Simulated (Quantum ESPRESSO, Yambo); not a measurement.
**BaBrF (1T monolayer (Janus)): changed settings of a GW run in Yambo**

Aim: change inputs of a GW run on BaBrF (1T monolayer (Janus)) and see what moves.

Program: Yambo 5.3.0. Level of theory: PBE and many-body steps on it, plane waves. Results are calculated unless marked as measured.

### Step 1. The starting structure

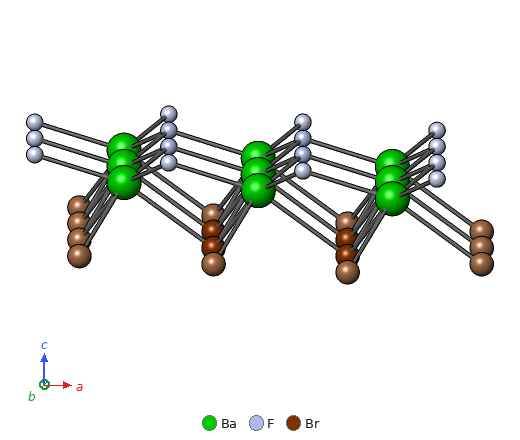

The cell as given, nearly edge on (barium green, fluorine light blue, bromine brown). 2×2×1 cells are drawn. Some periodic images of atoms are drawn too.

The cell holds 3 atoms: 1 Ba, 1 F and 1 Br. Cell: a = 4.446 Å, b = 4.446 Å, c = 16.000 Å, α = 90.0°, β = 90.0°, γ = 120.0°. Vacuum lies along c.

Coordinates:

```cif
data_structure
_symmetry_space_group_name_H-M 'P 1'
_symmetry_Int_Tables_number 1
_cell_length_a 4.4459
_cell_length_b 4.4459
_cell_length_c 16.0000
_cell_angle_alpha 90.000
_cell_angle_beta 90.000
_cell_angle_gamma 120.000
_cell_volume 273.89
loop_
_atom_site_label
_atom_site_type_symbol
_atom_site_fract_x
_atom_site_fract_y
_atom_site_fract_z
_atom_site_occupancy
Ba1 Ba 0.00000 0.00000 0.52256 1
F2 F 0.33333 0.66667 0.57287 1
Br3 Br 0.66667 0.33333 0.40457 1
```

The structure was relaxed with PBE. The runs that relaxed it are not among those shown. Spin-orbit coupling is left out unless a step names it.

### Step 2. Base

This step: Yambo 5.3.0; G0W0 on PBE, plane waves, norm-conserving pseudopotentials.

Now the one-shot GW correction: screening in the RPA, then the self-energy of the levels asked for.

The input, gw2.in:

```
HF_and_locXC
gw0
dyson
ppa
em1d
rim_cut
rim_w
RandQpts= 3000000
RandGvec= 100 RL
CUTGeo= "slab z"
RandGvecW= 9 RL
EXXRLvcs= 76 Ry
VXCRLvcs= 304 Ry
Chimod= "HARTREE"
% BndsRnXp
 1 | 186 |
%
NGsBlkXp= 8 Ry
% LongDrXp
 1 | 1 | 0 |
%
% GbndRnge
 1 | 186 |
%
DysSolver= "n"
ExtendOut
PPAPntXp= 27.21138 eV
% QPkrange
 1 | 1 | 16 | 19 |
%
```

Launch:

```bash
OMP_NUM_THREADS=1 mpirun -n 4 yambo -F gw2.in -J gw2 -C gw2 > gw2.log
```

The program printed:

```text
 Yambo, version 5.3.0

 [02] CORE Variables Setup
 =========================

  [... cell, symmetries and grids as in the set-up ...]

  [02.05] Energies & Occupations
  ==============================

  [X] === General ===
  [X] Electronic Temperature                        :  0.000000  0.000000 [eV K]
  [X] Bosonic    Temperature                        :  0.000000  0.000000 [eV K]
  [X] Finite Temperature mode                       : no
  [X] El. density                                   :  0.12414E+24 [cm-3]
  [X] Fermi Level                                   : -3.033962 [eV]

  [X] === Gaps and Widths ===
  [X] Conduction Band Min                           :  4.287880 [eV]
  [X] Valence Band Max                              :  0.000000 [eV]
  [X] Filled Bands                                  :  17
  [X] Empty Bands                                   :    18   381
  [X] Direct Gap                                    :  4.287880 [eV]
  [X] Direct Gap localized at k                     :  1
  [X] Indirect Gap                                  :  4.287880 [eV]
  [X] Indirect Gap between kpts                     :  1  1
  [X] Last valence band width                       :  0.327376 [eV]
  [X] 1st conduction band width                     :  0.952795 [eV]

 [03] Transferred momenta grid and indexing
 ==========================================

 IBZ Q-points                                      :   7
 BZ  Q-points                                      :   36

 K/Q-points units:
 rlu = crystal or reduced units; cc = cartesian coordinates; iku = interal k-units

 Q [1]          [rlu]:  0.000000  0.000000  0.000000
 Q [2]          [rlu]: -0.96719E-18  0.16667       0.0000
 Q [3]          [rlu]: -0.19344E-17  0.33333       0.0000
 Q [4]          [rlu]:  0.29016E-17 -0.50000       0.0000
 Q [5]          [rlu]:  0.166667  0.166667  0.000000
 Q [6]          [rlu]:  0.166667  0.333333  0.000000
 Q [7]          [rlu]:  0.333333  0.333333  0.000000

 [04] Coloumb potential Random Integration (RIM)
 ===============================================

 Performing RIM of v_slab

  [04.01] RIM initialization
  ==========================

  * Diagonal components only detected *

  8 x (sBL volume)        :  0.029823 [a.u.]
  sBZ random points       :  3000000
  Points outside the sBZ  :  24001124
  RL volume               :  0.134204 [a.u.]
  Integrated volume       :  0.134197 [a.u.]

  [04.02] RIM integrals
  =====================

  Gamma point sphere radius             :  0.033794 [a.u.]
  Points outside the sphere             :  2398760
  [Int_sBZ(q=0) 1/q^2]*(Vol_sBZ)^(-1/3) =:  7.434101
                                 should be <:  7.795600

  Summary of Coulomb integrals for non-metallic bands |Q|[au] RIM/Bare

  Q [1] 0.100000E-4 0.953628 * Q [2] 0.143925 0.973537
  Q [5] 0.249285 1.016814 * Q [3] 0.287849 1.018724
  Q [6] 0.380789 1.016049 * Q [4] 0.431774 1.013908
  Q [7] 0.498569 1.010881
  Non-periodic chartesian directions : none
  Optical renormalization            :  30.23562 [au]
  Polarizability dimension           : length

 [05] Coloumb potential CutOffslab
 =================================

 Cut directionsZ
 Slab Cutoff:Z
 Symmetry test passed : yes

 [WARNING] [Xp] User bands 1-186 break level degeneracy

 [06] Dipoles
 ============

  [06.01] Setup: observables and procedures
  =========================================

 [07] Dynamic Dielectric Matrix (PPA)
 ====================================

 [WR./gw2//ndb.pp]---------------------------------------------------------------
  Brillouin Zone Q/K grids (IBZ/BZ)                :    7   36    7   36
  RL vectors                                       :  24341 [WF]
  Coulomb cutoff potential                         : slab z
  Electronic Temperature                           :  0.000000 [K]
  Bosonic    Temperature                           :  0.000000 [K]
  PPA    diel. fun.  energies                      : Perdew, Burke & Ernzerhof(X)+Perdew, Burke & Ernzerhof(C)
  wavefunctions                                    : Perdew, Burke & Ernzerhof(X)+Perdew, Burke & Ernzerhof(C)
  Global Gauge                                     : length
  X matrix size                                    :   723
  X band range                                     :    1  186
  X e/h energy range                               : -1.000000 -1.000000 [eV]
  X Time ordering                                  : R
  X Hxc Kernel                                     : HARTREE
  X Drude frequency                                :  0.000000  0.000000
  X poles                                          :  100.0000 [o/o]
  RL vectors in the sum                            :  24341
  [r,Vnl] included                                 : yes
  Field direction                                  :  0.707107E-5  0.707107E-5   0.00000
  BZ energy Double Grid                            : no
  BZ energy DbGd points                            : 0
  BZ Q point size factor                           : -1.000000
  X Optical Averaged directions                    : none

 [08] Local Exchange-Correlation + Non-Local Fock
 ================================================

 [VXC] Plane waves :  165425
 [EXS] Plane waves :  20681

 QP @ state[ 1 ] K range:  1  1
 QP @ state[ 1 ] b range:  16  19

 [xc] Functional : Perdew, Burke & Ernzerhof(X)+Perdew, Burke & Ernzerhof(C)
 [xc] LIBXC used to calculate xc functional
  PP Number of Atomic Species                      :  3
  NLCC RL compoments                               :  165425
  PP Number of Atomic Species                      :  3
  NLCC RL compoments                               :  165425

 [xc] E_xc :  -20.90908 [Ha]
      E_xc :  -41.81817 [Ry]

  Local XC kind (lXC) : Perdew, Burke & Ernzerhof(X)+Perdew, Burke & Ernzerhof(C)
  Non-Local XC kind (nlXC) : Hartree-Fock

  Corrections @ K [1] :  [eV]
 <16|nlXC|16> = -19.76104  0.67632E-17 <16|lXC|16> = -14.56755 -0.17768E-31
 <17|nlXC|17> = -19.76104 -0.63867E-17 <17|lXC|17> = -14.56755  0.18882E-15
 <18|nlXC|18> = -2.105587 -0.26950E-19 <18|lXC|18> = -4.732753  0.21180E-24
 <19|nlXC|19> = -4.922280 -0.71681E-18 <19|lXC|19> = -8.909653 -0.30294E-25

 [09] Dyson equation: Newton solver
 ==================================

  [09.01] RIM-W interpolation
  ===========================

  [WARNING] RIM-W works only for 2D semiconductors with slab cutoff
  Found compatible q grid: 2D
  q_min[ 1 ]:  0.16667      0.16253E-11   0.0000     [rlu]
   0.166667  0.083333  0.000000 [iku]
  q_min[ 2 ]:  0.96719E-18  0.16667       0.0000     [rlu]
  -0.43287E-11  0.16667       0.0000     [iku]
  G-vectors :   9
  G-vectors loaded:   61
  Number of interpolated frequencies:  2

  Evaluating coefficients q = 0
  Evaluating coefficients q = 0

  [09.02] RIM-W integrals
  =======================

  8 x (sBL volume)        :  0.029823 [a.u.]
  sBZ random points       :  3000000
  Points outside the sBZ  :  24001124
  RL volume               :  0.134204 [a.u.]
  Integrated volume       :  0.134197 [a.u.]

  [09.03] RIM integrals
  =====================

  Comparison between head Wc = W - v averages: < Wc > [au] RIM-W/RIM

   < -Wc [Q = 1] > 0.907278E-2 0.501972E-5 * < -Wc [Q = 2] > 0.002502 0.002423
   < -Wc [Q = 3] > 0.553279E-3 0.545893E-3 * < -Wc [Q = 4] > 0.203564E-3 0.201900E-3
   < -Wc [Q = 5] > 0.775143E-3 0.763593E-3 * < -Wc [Q = 6] > 0.280062E-3 0.277684E-3
   < -Wc [Q = 7] > 0.140485E-3 0.139774E-3

  Comparison between head Wc = W - v averages: < Wc > [au] RIM-W/RIM

   < -Wc [G = 1,G`=0] > 0.907278E-2 0.501972E-5 * < -Wc [G = 2,G`=0] >-0.884610E-3  0.00000
   < -Wc [G = 3,G`=0] >-0.884698E-3  0.00000 * < -Wc [G = 4,G`=0] > 0.304060E-4  0.00000
   < -Wc [G = 5,G`=0] > 0.304171E-4  0.00000 * < -Wc [G = 6,G`=0] > 0.250662E-4  0.00000
   < -Wc [G = 7,G`=0] > 0.250500E-4  0.00000 * < -Wc [G = 8,G`=0] >-0.909162E-5  0.00000
   < -Wc [G = 9,G`=0] >-0.908983E-5  0.00000

 [10] G0W0 (W PPA)
 =================

 [  GW  ] Bands range     :    1  186
 [GW/PPA] G damping       :  0.100000 [eV]

 QP @ state[ 1 ] K range:  1  1
 QP @ state[ 1 ] b range:  16  19

  Sc/G bands                                       :    1  186
  Sc/G damping                                     :  0.100000 ev
  Sc bands terminator                              : no
  Sx RL components                                 :  20681

  QP @ state[ 1 ] K range                          :  1  1
  QP @ state[ 1 ] b range                          :  16  19
  GF energies kind                                 : Perdew, Burke & Ernzerhof(X)+Perdew, Burke & Ernzerhof(C)
  GF WF`s kind                                     : Perdew, Burke & Ernzerhof(X)+Perdew, Burke & Ernzerhof(C)
  Xs energies kind                                 : Perdew, Burke & Ernzerhof(X)+Perdew, Burke & Ernzerhof(C)
  Xs WF`s kind                                     : Perdew, Burke & Ernzerhof(X)+Perdew, Burke & Ernzerhof(C)

 [14] Game Over & Game summary
```

Elapsed: 13 min, on 4 MPI ranks of Arm Neoverse V1, shared host; peak memory 3.5 GiB; 50 min of CPU time.

This step gave:

```
G0W0 gap on the points computed              : 8.033 eV
starting gap on the mesh                     : 4.288 eV
k of the valence top                         : 0, 0, 0
k of the conduction bottom                   : 0, 0, 0
least direct G0W0 gap on the computed points : 8.033 eV
Z at the valence top                         : 0.8388
Z at the conduction bottom                   : 0.9155
```

The gap on the mesh goes from 4.29 eV to 8.03 eV, a correction of +3.74 eV.

### Step 3. More G vectors in the random integration

gw6.in, as its differences from gw2.in of step 2:

```diff
@@ -8,3 +8,3 @@
 RandQpts= 3000000
-RandGvec= 100 RL
+RandGvec= 200 RL
 CUTGeo= "slab z"
```

Launch:

```bash
OMP_NUM_THREADS=1 mpirun -n 4 yambo -F gw6.in -J gw6,gw2_W -C gw6 > gw6.log
```

The program printed:

```text
 Yambo, version 5.3.0

 [02] CORE Variables Setup
 =========================

  [... cell, symmetries and grids as in the set-up ...]

  [02.05] Energies & Occupations
  ==============================

  [X] === General ===
  [X] Electronic Temperature                        :  0.000000  0.000000 [eV K]
  [X] Bosonic    Temperature                        :  0.000000  0.000000 [eV K]
  [X] Finite Temperature mode                       : no
  [X] El. density                                   :  0.12414E+24 [cm-3]
  [X] Fermi Level                                   : -3.033962 [eV]

  [X] === Gaps and Widths ===
  [X] Conduction Band Min                           :  4.287880 [eV]
  [X] Valence Band Max                              :  0.000000 [eV]
  [X] Filled Bands                                  :  17
  [X] Empty Bands                                   :    18   381
  [X] Direct Gap                                    :  4.287880 [eV]
  [X] Direct Gap localized at k                     :  1
  [X] Indirect Gap                                  :  4.287880 [eV]
  [X] Indirect Gap between kpts                     :  1  1
  [X] Last valence band width                       :  0.327376 [eV]
  [X] 1st conduction band width                     :  0.952795 [eV]

 [03] Transferred momenta grid and indexing
 ==========================================

 IBZ Q-points                                      :   7
 BZ  Q-points                                      :   36

 K/Q-points units:
 rlu = crystal or reduced units; cc = cartesian coordinates; iku = interal k-units

 Q [1]          [rlu]:  0.000000  0.000000  0.000000
 Q [2]          [rlu]: -0.96719E-18  0.16667       0.0000
 Q [3]          [rlu]: -0.19344E-17  0.33333       0.0000
[...]
Performing RIM of v_slab

  [04.01] RIM initialization
  ==========================

  * Diagonal components only detected *

  8 x (sBL volume)        :  0.029823 [a.u.]
  sBZ random points       :  3000000
  Points outside the sBZ  :  24001124
  RL volume               :  0.134204 [a.u.]
  Integrated volume       :  0.134197 [a.u.]

  [04.02] RIM integrals
  =====================

  Gamma point sphere radius             :  0.033794 [a.u.]
  Points outside the sphere             :  2398760
  [Int_sBZ(q=0) 1/q^2]*(Vol_sBZ)^(-1/3) =:  7.434101
                                 should be <:  7.795600

  Summary of Coulomb integrals for non-metallic bands |Q|[au] RIM/Bare

  Q [1] 0.100000E-4 0.953628 * Q [2] 0.143925 0.973537
  Q [5] 0.249285 1.016814 * Q [3] 0.287849 1.018724
  Q [6] 0.380789 1.016049 * Q [4] 0.431774 1.013908
  Q [7] 0.498569 1.010881
  Non-periodic chartesian directions : none
  Optical renormalization            :  30.23562 [au]
  Polarizability dimension           : length

 [05] Coloumb potential CutOff slab z
 ====================================

 [WARNING] [Xp] User bands 1-186 break level degeneracy

 [06] Dipoles
 ============

  [06.01] Setup: observables and procedures
  =========================================

 [07] Dynamic Dielectric Matrix (PPA)
 ====================================

  Sc/G bands                                       :    1  186
  Sc/G damping                                     :  0.100000 ev
  Sc bands terminator                              : no
  Sx RL components                                 :  20681

  QP @ state[ 1 ] K range                          :  1  1
  QP @ state[ 1 ] b range                          :  16  19
  GF energies kind                                 : Perdew, Burke & Ernzerhof(X)+Perdew, Burke & Ernzerhof(C)
  GF WF`s kind                                     : Perdew, Burke & Ernzerhof(X)+Perdew, Burke & Ernzerhof(C)
  Xs energies kind                                 : Perdew, Burke & Ernzerhof(X)+Perdew, Burke & Ernzerhof(C)
  Xs WF`s kind                                     : Perdew, Burke & Ernzerhof(X)+Perdew, Burke & Ernzerhof(C)

 [14] Game Over & Game summary
```

Wall time 2.7 min (4 MPI ranks); peak memory 3.5 GiB; 11 min of CPU time.

This step gave:

- G0W0 gap on the points computed: 8.033 eV
- starting gap on the mesh: 4.288 eV
- k of the valence top: 0, 0, 0
- k of the conduction bottom: 0, 0, 0
- least direct G0W0 gap on the computed points: 8.033 eV
- Z at the valence top: 0.8388
- Z at the conduction bottom: 0.9155

Against G0W0 in Yambo (6×6×1 mesh, 186 bands, screening to 108.8 eV, Godby-Needs plasmon pole), the gap moves by +0.001 eV.

### Step 4. More bands than the database holds

The input, gw8.in:

```
HF_and_locXC
gw0
dyson
ppa
em1d
rim_cut
rim_w
RandQpts= 3000000
RandGvec= 100 RL
CUTGeo= "slab z"
RandGvecW= 9 RL
EXXRLvcs= 76 Ry
VXCRLvcs= 304 Ry
Chimod= "HARTREE"
% BndsRnXp
 1 | 1143 |
%
NGsBlkXp= 8 Ry
% LongDrXp
 1 | 1 | 0 |
%
% GbndRnge
 1 | 1143 |
%
DysSolver= "n"
ExtendOut
PPAPntXp= 27.21138 eV
% QPkrange
 1 | 1 | 16 | 19 |
%
```

Launch:

```bash
OMP_NUM_THREADS=1 mpirun -n 4 yambo -F gw8.in -J gw8 -C gw8 > gw8.log
```

The program printed:

```text
 Yambo, version 5.3.0

 [02] CORE Variables Setup
 =========================

  [... cell, symmetries and grids as in the set-up ...]

  [02.05] Energies & Occupations
  ==============================

  [X] === General ===
  [X] Electronic Temperature                        :  0.000000  0.000000 [eV K]
  [X] Bosonic    Temperature                        :  0.000000  0.000000 [eV K]
  [X] Finite Temperature mode                       : no
  [X] El. density                                   :  0.12414E+24 [cm-3]
  [X] Fermi Level                                   : -3.033962 [eV]

  [X] === Gaps and Widths ===
  [X] Conduction Band Min                           :  4.287880 [eV]
  [X] Valence Band Max                              :  0.000000 [eV]
  [X] Filled Bands                                  :  17
  [X] Empty Bands                                   :    18   381
  [X] Direct Gap                                    :  4.287880 [eV]
  [X] Direct Gap localized at k                     :  1
  [X] Indirect Gap                                  :  4.287880 [eV]
  [X] Indirect Gap between kpts                     :  1  1
  [X] Last valence band width                       :  0.327376 [eV]
  [X] 1st conduction band width                     :  0.952795 [eV]

 [03] Transferred momenta grid and indexing
 ==========================================

 IBZ Q-points                                      :   7
 BZ  Q-points                                      :   36

 K/Q-points units:
 rlu = crystal or reduced units; cc = cartesian coordinates; iku = interal k-units

 Q [1]          [rlu]:  0.000000  0.000000  0.000000
 Q [2]          [rlu]: -0.96719E-18  0.16667       0.0000
 Q [3]          [rlu]: -0.19344E-17  0.33333       0.0000
 Q [4]          [rlu]:  0.29016E-17 -0.50000       0.0000
 Q [5]          [rlu]:  0.166667  0.166667  0.000000
 Q [6]          [rlu]:  0.166667  0.333333  0.000000
 Q [7]          [rlu]:  0.333333  0.333333  0.000000

 [04] Coloumb potential Random Integration (RIM)
 ===============================================

 Performing RIM of v_slab

  [04.01] RIM initialization
  ==========================

  * Diagonal components only detected *

  8 x (sBL volume)        :  0.029823 [a.u.]
  sBZ random points       :  3000000
  Points outside the sBZ  :  24001124
  RL volume               :  0.134204 [a.u.]
  Integrated volume       :  0.134197 [a.u.]

  [04.02] RIM integrals
  =====================

  Gamma point sphere radius             :  0.033794 [a.u.]
  Points outside the sphere             :  2398760
  [Int_sBZ(q=0) 1/q^2]*(Vol_sBZ)^(-1/3) =:  7.434101
                                 should be <:  7.795600

  Summary of Coulomb integrals for non-metallic bands |Q|[au] RIM/Bare

  Q [1] 0.100000E-4 0.953628 * Q [2] 0.143925 0.973537
  Q [5] 0.249285 1.016814 * Q [3] 0.287849 1.018724
  Q [6] 0.380789 1.016049 * Q [4] 0.431774 1.013908
  Q [7] 0.498569 1.010881
  Non-periodic chartesian directions : none
  Optical renormalization            :  30.23562 [au]
  Polarizability dimension           : length

 [05] Coloumb potential CutOffslab
 =================================

 Cut directionsZ
 Slab Cutoff:Z
 Symmetry test passed : yes

 [WR./gw8//ndb.cutoff]-----------------------------------------------------------
  Brillouin Zone Q/K grids (IBZ/BZ)                :    7   36    7   36
  CutOff Geometry                                  : slab z
```

The job ended after 23 s (4 MPI ranks; peak memory 2 GiB).

The run stopped with an error after 23 s.

The fault put into this input: more bands than the database holds.

### Step 5. The runs together

Times are wall times on 4 MPI ranks of Arm Neoverse V1, shared host, good to a factor of about two.

```
                                     run   mesh  bands  screening cutoff (eV)  DFT gap (eV)  gap on the mesh (eV)  direct (eV)     time
                                    base  6×6×1    186                  108.8         4.288                 8.033        8.033   13 min
more G vectors in the random integration  6×6×1    186                  108.8         4.288                 8.033        8.033  2.7 min
```

### Step 6. Summary of results

```
base                                     : 8.033 eV
more G vectors in the random integration : 8.033 eV
known limits                             : not at the basis limit; no spin-orbit coupling
```

In words: More G vectors in the random integration: no change against base (keys changed: RandGvec). Bands and cutoff are finite, so the gap is not at the basis limit. The miss can reach some tenths of an eV and take either sign; the mesh is an error of its own. In the G0W0 runs levels were corrected at 1 k point alone, so a gap called «on the mesh» is the least over those, and an edge elsewhere would be missed. The many-body steps are scalar-relativistic: spin-orbit coupling is not in them.

[Paths, hosts, dates, memory and timing lines, banners, echoed tables and standing remarks are left out of the program output.]

[Logs are printed without paths, hosts, clocks, repeated set-up lines and the standing remarks that a program may print on its own settings, such as how far it seeks lower states.]

[Runs of the session that timed out or met a known fault of the program may be left out.]

[Hosts, paths, dates, database ids (printed as entryN), source tags and the programs' standing remarks are cut or masked in the printed files.]

[This study's Quantum ESPRESSO runs used version 7.5.]
